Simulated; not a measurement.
**Ir: a trial structure relaxed**

Aim: relax Ir from this start, graphite type (P6_3/mmc, No. 194), and see where it ends.

Program: an electronic-structure code. Level of theory: DFT r2SCAN, scalar-relativistic, plane waves, PAW. These are calculated values, not measurements.

**1. The starting structure**

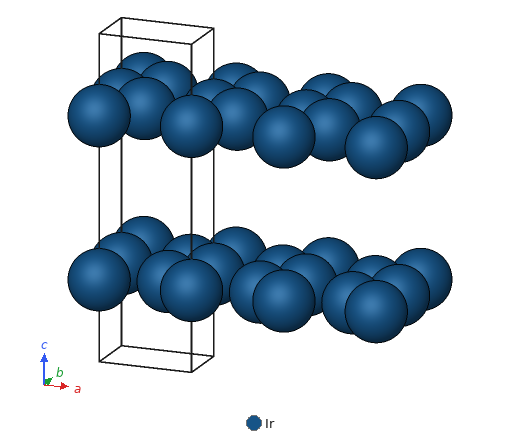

The starting structure, seen slightly off an axis (iridium blue). 3×2×1 cells are drawn. Atoms on the faces are drawn again on the opposite ones.

Structure file:

```
Ir
1.0
     2.96859    0.00000    0.00000
    -1.48429    2.57087    0.00000
     0.00000    0.00000    8.08518
Ir
4
Direct
  0.00000 0.00000 0.25000
  0.00000 0.00000 0.75000
  0.33333 0.66667 0.75000
  0.66667 0.33333 0.25000
```

**2. Probe: one point at the start**

input.yaml reads:

```yaml
crystal:
  lattice:
    - [2.9685882496, 0.0, 0.0]
    - [-1.4842941248, 2.5708728376, 0.0]
    - [0.0, 0.0, 8.0851793791]
  atoms:
    - { symbol: Ir, position: [0.0, 0.0, 0.25] }
    - { symbol: Ir, position: [0.0, 0.0, 0.75] }
    - { symbol: Ir, position: [0.3333333333, 0.6666666667, 0.75] }
    - { symbol: Ir, position: [0.6666666667, 0.3333333333, 0.25] }
basis:
  ecutwfc: 500
kpoints:
  mp_grid: { grid: [9, 9, 2] }
hamiltonian:
  xc: r2scan
scf:
  occupations: { method: gaussian, width: 0.1 }
  lower_state_search: "off"
output:
  forces: true
  stress: true
  eigenvalues: true
```

Output, cut to the lines that bear on the results:

```text
Warning: RAYON_NUM_THREADS=1 ignored (pool sized by the plan → 1); use --threads N
[...]
Pseudopotentials: kind: paw
Pseudopotential: Ir, paw, valence charge 17, recommended cutoff 500 eV (meta_gga), Ir.paw
Functional definition: r2SCAN
[...]
Crystal: 4 atoms, lattice volume = 61.705 Å³
Basis set: ecut = 500 eV, 1613 PW (Γ), exchange–correlation on 96×96×240 points (64 copies of the dense FFT grid, shifted against one another)
Bands: 41, of which v1, the nominal top of the filled ones, is band 34 counted from 1 (33 counted from 0)
Symmetry: 24 space group operations
Space group: P63/mmc (ITA 194), of the structure as read, at distance tolerance 4.0e-5 Å
k-points: 24 of 162
[...]
SCF converged after 7 iterations
Free energy (F): -47704.672872 eV
[...]
E sigma→0 (E₀):  -47704.663038 eV
Entropy (-TS):   -0.019667 eV (-4.917 meV/atom)
Fermi energy:    24.330547 eV
[...]
--- Forces (eV/Å), atoms counted from 1 ---
  atom   1  Ir    -0.00000000     0.00000000    -0.00000000
  atom   2  Ir     0.00000000    -0.00000000     0.00000000
  atom   3  Ir    -0.00000000     0.00000000    -0.00000000
  atom   4  Ir     0.00000000    -0.00000000     0.00000000
[...]
--- Stress (GPa, compression-positive) ---
      947.953087       0.000000      -0.000000
        0.000000     947.953087      -0.000000
       -0.000000      -0.000000       0.490207
  P = ⅓ Tr σ = 632.1321 GPa (6321.321 kbar)
--- Band table (eV; the first three rows and the last of 24) ---
[...]
```

Run time: 8.8 s. Hardware: 1 thread of an Arm CPU, shared host; peak memory 0.48 GiB.

The probe gives pressure 632.1 GPa, largest force 0.00 eV/Å, gap on this mesh none (metal). With stress or forces this large, a rough relaxation on a coarse mesh goes ahead of the careful one.

**3. A loose first relaxation**

Edit input.yaml of step 2 so:

```diff
@@ -13,3 +13,3 @@
 kpoints:
-  mp_grid: { grid: [9, 9, 2] }
+  mp_grid: { grid: [6, 6, 2] }
 hamiltonian:
@@ -23 +23,6 @@
   eigenvalues: true
+relax:
+  adjacent_minimum: "off"
+  f_tol: 0.04
+  max_steps: 70
+  cell: { stress_tol: 0.4 }
```

Output:

```text
Warning: RAYON_NUM_THREADS=1 ignored (pool sized by the plan → 1); use --threads N
Engine: dft, aarch64-unknown-linux-gnu
[... 3 set-up lines as earlier in the session ...]
  parameter k0 = 0.174
  parameter k1 = 0.065
  parameter a1 = 4.9479
  exchange = r2scan_x(k0 = k0, k1 = k1, a1 = a1)
  correlation = r2scan_c
Crystal: 4 atoms, lattice volume = 61.705 Å³
Basis set: ecut = 500 eV, 1613 PW (Γ), exchange–correlation on 96×96×240 points (64 copies of the dense FFT grid, shifted against one another)
Bands: 41, of which v1, the nominal top of the filled ones, is band 34 counted from 1 (33 counted from 0)
[... 2 set-up lines as earlier in the session ...]
k-points: 14 of 72
Non-local potential: Ir, projectors of the file, l = 0: 3, l = 1: 2, l = 2: 2, l = 3: 1
PAW form: soft (Blöchl's): semilocal exchange-correlation on the pseudo side does not see the compensation charge
PAW frozen core: Ir, regenerated for the run's functional (the file was generated under x = pbe(κ = 0.804, μ = 0.2195149727645171), c = pbe(β = 0.06672455060314922))
PAW one-centre angular grid: Ir, 590 points (default); XC on 160 Gauss nodes
Initial density: superposition of atomic densities (neutral atoms: chi_scale 0, normalization atom), corrected by the library's trained network
Initial wavefunctions: pseudopotential atomic-orbital guess
Functional: x = r2scan, c = r2scan; τ floored in thin density (d = 2e-4 eV/Å³)
SCF iter   1: F=-47704.759474 eV  HF=-47704.377894 eV  |F-HF|=3.82e-1  |Δ(HF+E_count)|=         —  Δρ=5.69e-2  dr2=1.03e0  dr2_τ=4.41e0  ethr=1.77e-3  ⟨swp⟩=7.2  Hψ=2773  notcnv=0
preconditioner: auto → LDOS  [insulator: Δε(μ)=0.155 eV  Ē_g=12.707 eV  σ=0.100 eV  W_gap=0.71  n_scr=24 (ndim 8)  ℏωp=28.4 eV  f_vac=0.165  D(μ)=0.86/eV (n_scr^D=4)  ε∞_Penn≈6.0  β→1.0]
SCF iter   2: F=-47704.908836 eV  HF=-47704.978061 eV  |F-HF|=6.92e-2  |Δ(HF+E_count)|=   6.00e-1  Δρ=1.21e-2  dr2=9.80e-2  dr2_τ=2.86e-2  ethr=1.52e-3  ⟨swp⟩=2.9  Hψ=1103  notcnv=0  defer=17
SCF iter   3: F=-47704.954218 eV  HF=-47704.961502 eV  |F-HF|=7.28e-3  |Δ(HF+E_count)|=   1.66e-2  Δρ=3.95e-3  dr2=1.02e-2  dr2_τ=4.77e-3  ethr=1.44e-4  ⟨swp⟩=2.4  Hψ=1165  notcnv=0  defer=17
SCF iter   4: F=-47704.959097 eV  HF=-47704.959019 eV  |F-HF|=7.83e-5  |Δ(HF+E_count)|=   2.48e-3  Δρ=6.29e-4  dr2=1.68e-4  dr2_τ=1.12e-5  ethr=1.50e-5  ⟨swp⟩=2.2  Hψ=926  notcnv=0  defer=17
SCF iter   5: F=-47704.959165 eV  HF=-47704.959164 eV  |F-HF|=8.15e-7  |Δ(HF+E_count)|=   1.45e-4  Δρ=9.60e-5  dr2=5.43e-6  dr2_τ=3.31e-7  ethr=2.47e-7  ⟨swp⟩=2.1  Hψ=986  notcnv=0  defer=17
SCF iter   6: F=-47704.959181 eV  HF=-47704.959181 eV  |F-HF|=6.40e-8  |Δ(HF+E_count)|=   1.67e-5  Δρ=1.53e-5  dr2=7.97e-8  dr2_τ=1.68e-8  ethr=1.47e-10  ⟨swp⟩=10.4  Hψ=3335  notcnv=0
SCF iter   7: F=-47704.959181 eV  HF=-47704.959181 eV  |F-HF|=1.32e-9  |Δ(HF+E_count)|=   8.13e-8  Δρ=2.87e-6  dr2=4.64e-9  dr2_τ=9.03e-10  ethr=1.17e-10  ⟨swp⟩=2.9  Hψ=2168  notcnv=0
SCF 1 converged in 7 iterations: F = -47704.959181 eV  dr2 = 4.64e-9
relax step   1: F+E_penalty+E_count = -47704.95918128 eV  Δ(F+E_penalty+E_count) = +0.000e0 eV  max|allowed force component| = 1.221e-15 eV/Å  Δτ_max = 0.0000 Å  P = +634.638 GPa  Ω = 61.705 Å³  (7 SCF iters, dr2 threshold 1.00e-7 eV, accepted)
[... from here on, the SCF cycles and remarks between the steps are left out ...]
relax step   2: F+E_penalty+E_count = -47734.62167606 eV  Δ(F+E_penalty+E_count) = -2.966e1 eV  max|allowed force component| = 4.903e-16 eV/Å  Δτ_max = 0.0000 Å  P = +413.191 GPa  Ω = 67.871 Å³  energy of the carried Pulay correction = -8.840e-3 eV  (7 SCF iters, dr2 threshold 4.00e-7 eV, accepted)
relax step   3: F+E_penalty+E_count = -47754.77276901 eV  Δ(F+E_penalty+E_count) = -2.015e1 eV  max|allowed force component| = 1.943e-16 eV/Å  Δτ_max = 0.0000 Å  P = +264.190 GPa  Ω = 74.318 Å³  energy of the carried Pulay correction = -1.727e-2 eV  (7 SCF iters, dr2 threshold 4.00e-7 eV, accepted)
relax step   4: F+E_penalty+E_count = -47768.06976031 eV  Δ(F+E_penalty+E_count) = -1.330e1 eV  max|allowed force component| = 1.573e-16 eV/Å  Δτ_max = 0.0000 Å  P = +163.921 GPa  Ω = 81.073 Å³  energy of the carried Pulay correction = -2.534e-2 eV  (7 SCF iters, dr2 threshold 4.00e-7 eV, accepted)
relax step   5: F+E_penalty+E_count = -47776.67837857 eV  Δ(F+E_penalty+E_count) = -8.609e0 eV  max|allowed force component| = 1.388e-16 eV/Å  Δτ_max = 0.0000 Å  P = +95.641 GPa  Ω = 88.032 Å³  energy of the carried Pulay correction = -3.299e-2 eV  (7 SCF iters, dr2 threshold 4.00e-7 eV, accepted)
relax step   6: F+E_penalty+E_count = -47781.62696799 eV  Δ(F+E_penalty+E_count) = -4.949e0 eV  max|allowed force component| = 1.665e-16 eV/Å  Δτ_max = 0.0000 Å  P = +50.243 GPa  Ω = 95.240 Å³  energy of the carried Pulay correction = -4.024e-2 eV  (7 SCF iters, dr2 threshold 4.00e-7 eV, accepted)
relax step   7: F+E_penalty+E_count = -47784.11594729 eV  Δ(F+E_penalty+E_count) = -2.489e0 eV  max|allowed force component| = 9.252e-17 eV/Å  Δτ_max = 0.0000 Å  P = +18.292 GPa  Ω = 101.025 Å³  energy of the carried Pulay correction = -4.592e-2 eV  (8 SCF iters, dr2 threshold 4.00e-7 eV, accepted)
relax step   8: F+E_penalty+E_count = -47784.76004377 eV  Δ(F+E_penalty+E_count) = -6.441e-1 eV  max|allowed force component| = 1.087e-16 eV/Å  Δτ_max = 0.0000 Å  P = +3.873 GPa  Ω = 100.518 Å³  energy of the carried Pulay correction = -4.617e-2 eV  (7 SCF iters, dr2 threshold 4.00e-7 eV, accepted)
relax step   9: F+E_penalty+E_count = -47785.07898918 eV  Δ(F+E_penalty+E_count) = -3.189e-1 eV  max|allowed force component| = 2.660e-17 eV/Å  Δτ_max = 0.0000 Å  P = -1.233 GPa  Ω = 96.948 Å³  energy of the carried Pulay correction = -4.359e-2 eV  (6 SCF iters, dr2 threshold 4.00e-7 eV, accepted)
relax step  10: F+E_penalty+E_count = -47785.49148821 eV  Δ(F+E_penalty+E_count) = -4.125e-1 eV  max|allowed force component| = 1.480e-16 eV/Å  Δτ_max = 0.0000 Å  P = -3.516 GPa  Ω = 92.239 Å³  energy of the carried Pulay correction = -3.974e-2 eV  (7 SCF iters, dr2 threshold 4.00e-7 eV, accepted)
relax step  11: F+E_penalty+E_count = -47786.05442454 eV  Δ(F+E_penalty+E_count) = -5.629e-1 eV  max|allowed force component| = 3.816e-17 eV/Å  Δτ_max = 0.0000 Å  P = -5.610 GPa  Ω = 87.449 Å³  energy of the carried Pulay correction = -3.553e-2 eV  (7 SCF iters, dr2 threshold 4.00e-7 eV, accepted)
relax step  12: F+E_penalty+E_count = -47786.69904888 eV  Δ(F+E_penalty+E_count) = -6.446e-1 eV  max|allowed force component| = 7.633e-17 eV/Å  Δτ_max = 0.0000 Å  P = -5.342 GPa  Ω = 82.390 Å³  energy of the carried Pulay correction = -3.069e-2 eV  (8 SCF iters, dr2 threshold 4.00e-7 eV, accepted)
relax step  13: F+E_penalty+E_count = -47787.24592140 eV  Δ(F+E_penalty+E_count) = -5.469e-1 eV  max|allowed force component| = 1.735e-17 eV/Å  Δτ_max = 0.0000 Å  P = -1.804 GPa  Ω = 77.202 Å³  energy of the carried Pulay correction = -2.531e-2 eV  (8 SCF iters, dr2 threshold 4.00e-7 eV, accepted)
relax step  14: F+E_penalty+E_count = -47787.54669299 eV  Δ(F+E_penalty+E_count) = -3.008e-1 eV  max|allowed force component| = 4.048e-17 eV/Å  Δτ_max = 0.0000 Å  P = +4.205 GPa  Ω = 72.298 Å³  energy of the carried Pulay correction = -1.986e-2 eV  (8 SCF iters, dr2 threshold 4.00e-7 eV, accepted)
relax step  15: F+E_penalty+E_count = -47787.56553273 eV  Δ(F+E_penalty+E_count) = -1.884e-2 eV  max|allowed force component| = 1.735e-17 eV/Å  Δτ_max = 0.0000 Å  P = -4.023 GPa  Ω = 72.664 Å³  energy of the carried Pulay correction = -2.054e-2 eV  (7 SCF iters, dr2 threshold 4.00e-7 eV, accepted)
relax step  16: F+E_penalty+E_count = -47787.57684360 eV  Δ(F+E_penalty+E_count) = -1.131e-2 eV  max|allowed force component| = 1.214e-17 eV/Å  Δτ_max = 0.0000 Å  P = +0.584 GPa  Ω = 71.907 Å³  energy of the carried Pulay correction = -1.955e-2 eV  (6 SCF iters, dr2 threshold 4.00e-7 eV, accepted)
relax step  17: F+E_penalty+E_count = -47787.57713186 eV  Δ(F+E_penalty+E_count) = -2.883e-4 eV  max|allowed force component| = 3.759e-17 eV/Å  Δτ_max = 0.0000 Å  P = +0.005 GPa  Ω = 72.128 Å³  energy of the carried Pulay correction = -1.981e-2 eV  (5 SCF iters, dr2 threshold 4.00e-7 eV, accepted)
relax step  18: F+E_penalty+E_count = -47788.56272088 eV  Δ(F+E_penalty+E_count) = -9.856e-1 eV  max|allowed force component| = 2.168e-17 eV/Å  Δτ_max = 0.0000 Å  P = +16.878 GPa  Ω = 72.128 Å³  stress off target by 2.52e1 GPa  SCF on the basis re-selected at this cell (its energy is not comparable with the rows above)  (9 SCF iters)
relax step  19: F+E_penalty+E_count = -47788.97262073 eV  Δ(F+E_penalty+E_count) = -4.099e-1 eV  max|allowed force component| = 9.252e-18 eV/Å  Δτ_max = 0.0000 Å  P = +6.258 GPa  Ω = 73.835 Å³  energy of the carried Pulay correction = -1.359e-3 eV  (8 SCF iters, dr2 threshold 4.00e-7 eV, accepted)
relax step  20: F+E_penalty+E_count = -47789.12585052 eV  Δ(F+E_penalty+E_count) = -1.532e-1 eV  max|allowed force component| = 1.342e-16 eV/Å  Δτ_max = 0.0000 Å  P = +4.119 GPa  Ω = 73.644 Å³  energy of the carried Pulay correction = -1.536e-3 eV  (8 SCF iters, dr2 threshold 4.00e-7 eV, accepted)
relax step  21: F+E_penalty+E_count = -47789.14500071 eV  Δ(F+E_penalty+E_count) = -1.915e-2 eV  max|allowed force component| = 2.660e-17 eV/Å  Δτ_max = 0.0000 Å  P = -0.669 GPa  Ω = 75.350 Å³  energy of the carried Pulay correction = -2.608e-3 eV  (8 SCF iters, dr2 threshold 4.00e-7 eV, accepted)
relax step  22: F+E_penalty+E_count = -47789.15462936 eV  Δ(F+E_penalty+E_count) = -9.629e-3 eV  max|allowed force component| = 3.527e-17 eV/Å  Δτ_max = 0.0000 Å  P = -0.073 GPa  Ω = 75.021 Å³  energy of the carried Pulay correction = -2.443e-3 eV  (7 SCF iters, dr2 threshold 4.00e-7 eV, accepted)
relax step  23: F+E_penalty+E_count = -47789.15511518 eV  Δ(F+E_penalty+E_count) = -4.858e-4 eV  max|allowed force component| = 5.320e-17 eV/Å  Δτ_max = 0.0000 Å  P = -0.037 GPa  Ω = 75.025 Å³  energy of the carried Pulay correction = -2.435e-3 eV  (5 SCF iters, dr2 threshold 4.00e-7 eV, accepted)
relax step  24: F+E_penalty+E_count = -47789.15869713 eV  Δ(F+E_penalty+E_count) = -3.582e-3 eV  max|allowed force component| = 5.435e-17 eV/Å  Δτ_max = 0.0000 Å  P = -0.037 GPa  Ω = 75.025 Å³  stress off target by 3.78e-2 GPa  SCF on the basis re-selected at this cell (its energy is not comparable with the rows above)  (6 SCF iters)
basis re-selected at this cell: Δ(F+E_penalty+E_count) = -3.582e-3 eV, ΔP = -0.000 GPa vs the last step (what re-selecting the basis moved, of the pressure what is left beyond the Pulay correction that the steps carried, after the strain that the cell walked since its last selection, with what the two solves' SCF thresholds leave and, on support functions, any second-order correction that the steps lacked; it is no measure of the basis error at this ecutwfc). The dense FFT grid was sized anew with the basis: this SCF ran on 32×32×36 points, the steps before it on 30×30×40, so part of this shift can come from that change (see relax.cell in the input reference). This SCF's stress stands 3.78e-2 GPa from its target on what of the cell is left free (relax.cell.stress_tol is 4.00e-1 GPa) and its largest allowed force component is 5.44e-17 eV/Å (relax.f_tol is 4.00e-2 eV/Å): within both
SCF converged after 6 iterations
Free energy (F): -47789.158697 eV
Harris-Foulkes:  -47789.158697 eV  (|F-HF|=1.60e-10)
Internal energy: -47789.114181 eV  (E = F + TS)
E sigma→0 (E₀):  -47789.136439 eV
Entropy (-TS):   -0.044516 eV (-11.129 meV/atom)
Fermi energy:    17.838584 eV
--- Per-component energies (eV) ---
  E_band       = -879.058487
  E_kinetic    = 2489.062351
  E_local      = -6318.512060  (includes V_loc(G=0)·N_el)
  E_nonlocal   = 303.391596
  E_hartree    = 2425.272501
  E_xc         = -1014.699305
  E_vxc        = -1323.574117  (∫ρ·V_xc dr)
  E_paw        = -37001.296355  (= ΣΔE_a)
  E_vpaw       = -962.466662  (= ΣTr[D̂ρ^β])
  E_aug_tail   = -0.000067  (compensation charges beyond the density's cutoff)
  E_vtau       = 82.495688  (kinetic-family band-sum trace: ∫τ·v_τ [+ j·A + Jᵃ·Aᵃ] dr)
  E_ewald      = -8671.065267
  E_core_change = -1.267574  (= ΣΔE_core)
  E_smearing   = -0.044516  (= −TS)
  E_closure    = 0.000000  (closes the sum)
  Σ components = -47789.158697   (vs F -47789.158697, Δ=0.00e0)
--- Forces (eV/Å), atoms counted from 1 ---
  atom   1  Ir     0.00000000    -0.00000000     0.00000000
  atom   2  Ir     0.00000000     0.00000000    -0.00000000
  atom   3  Ir    -0.00000000    -0.00000000     0.00000000
  atom   4  Ir     0.00000000     0.00000000    -0.00000000
  max |Σ_I F_I| component: 1.50e-17 eV/Å
--- Stress (GPa, compression-positive) ---
       -0.037768       0.000000      -0.000000
        0.000000      -0.037768      -0.000000
       -0.000000      -0.000000      -0.036746
  P = ⅓ Tr σ = -0.0374 GPa (-0.374 kbar)
--- Band table (eV; the first three rows and the last of 14) ---
  k-point 0: bands = ["-77.0047", "-76.8543", "-75.9217", "-75.9193", "-34.1292", "-33.4013", "-33.4013", "-33.2280", "-33.2280", "-32.4580", "-32.2208", "-32.2208", "-32.2164", "-32.2164", "-31.9714", "-31.9274", "8.8444", "10.7627", "11.9580", "11.9580", "12.3006", "13.9066", "13.9066", "14.6142", "14.6142", "15.1625", "15.1625", "15.3958", "15.3958", "15.6104", "15.6104", "16.5091", "17.8290", "17.8290", "18.3343", "18.5637", "18.5650", "18.5650", "24.6700", "25.3632", "25.3632"]
[... 3 lines left out ...]
--- Relaxed structure (22 steps of the walk, 22 accepted, 2 SCFs on fresh bases) ---
  F+E_penalty+E_count = -47789.15869713 eV   max|allowed force component| = 5.435e-17 eV/Å   (the final SCF, on the basis selected at the relaxed cell)
  cell:  # Å, volume = 75.0248 Å³
    - [4.286251750685296, -1.559900984858153e-32, -1.4877402192964007e-18]
    - [-2.143125875342648, 3.7120029031089907, 7.438701096482088e-19]
    - [-4.051975394017342e-18, 2.732114014559363e-32, 4.715402761743202]
  atoms:
    - { symbol: Ir, position: [-1.4444474582904269e-33, -2.0710451904202216e-33, 0.24999999999999994] }
    - { symbol: Ir, position: [-9.62964972193618e-35, 2.5798324790991917e-33, 0.75] }
    - { symbol: Ir, position: [0.33333333333333337, 0.6666666666666669, 0.75] }
    - { symbol: Ir, position: [0.6666666666666666, 0.3333333333333333, 0.24999999999999994] }
```

Run time: 2.6 min. Hardware: 1 thread of an Arm CPU, shared host; peak memory 0.5 GiB.

Step by step:

```csv
step,E - E(step 1) (eV/cell),largest force component (eV/Å),pressure (GPa),volume (Å³)
1,0.0000,0.0000,634.64,61.70
2,-29.6625,0.0000,413.19,67.87
3,-49.8136,0.0000,264.19,74.32
4,-63.1106,0.0000,163.92,81.07
5,-71.7192,0.0000,95.64,88.03
6,-76.6678,0.0000,50.24,95.24
7,-79.1568,0.0000,18.29,101.02
8,-79.8009,0.0000,3.87,100.52
9,-80.1198,0.0000,-1.23,96.95
10,-80.5323,0.0000,-3.52,92.24
11,-81.0952,0.0000,-5.61,87.45
12,-81.7399,0.0000,-5.34,82.39
13,-82.2867,0.0000,-1.80,77.20
14,-82.5875,0.0000,4.21,72.30
15,-82.6064,0.0000,-4.02,72.66
16,-82.6177,0.0000,0.58,71.91
17,-82.6180,0.0000,0.01,72.13
18,-83.6035,0.0000,16.88,72.13
19,-84.0134,0.0000,6.26,73.84
20,-84.1667,0.0000,4.12,73.64
21,-84.1858,0.0000,-0.67,75.35
22,-84.1954,0.0000,-0.07,75.02
23,-84.1959,0.0000,-0.04,75.02
24,-84.1995,0.0000,-0.04,75.02
```

Step 1 is the start. Steps 18, 24 each repeat the geometry before them on a plane-wave basis chosen anew, so the energy can jump there without any move.

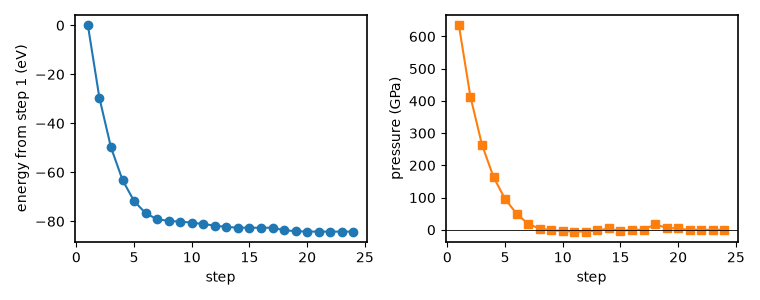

Energy and pressure along the relaxation.

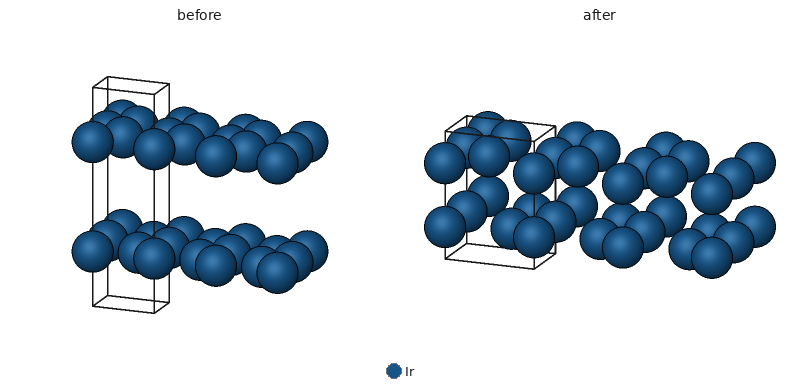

The structure before (left) and after (right) the relaxation, drawn at the same scale.

|  | before | after | change |
| --- | --- | --- | --- |
| a (Å) | 2.969 | 4.286 | +44.4 % |
| b (Å) | 2.969 | 4.286 | +44.4 % |
| c (Å) | 8.085 | 4.715 | -41.7 % |
| volume (Å³/atom) | 15.43 | 18.76 | +21.6 % |
| shortest distance (Å) | 1.714 | 2.358 | +37.6 % |
| space group (0.01 Å) | P6_3/mmc | P6_3/mmc | same |

The run keeps the 24 symmetry operations of the start, so it could not have lowered the symmetry.

(Part 1 of 3 ends here.)
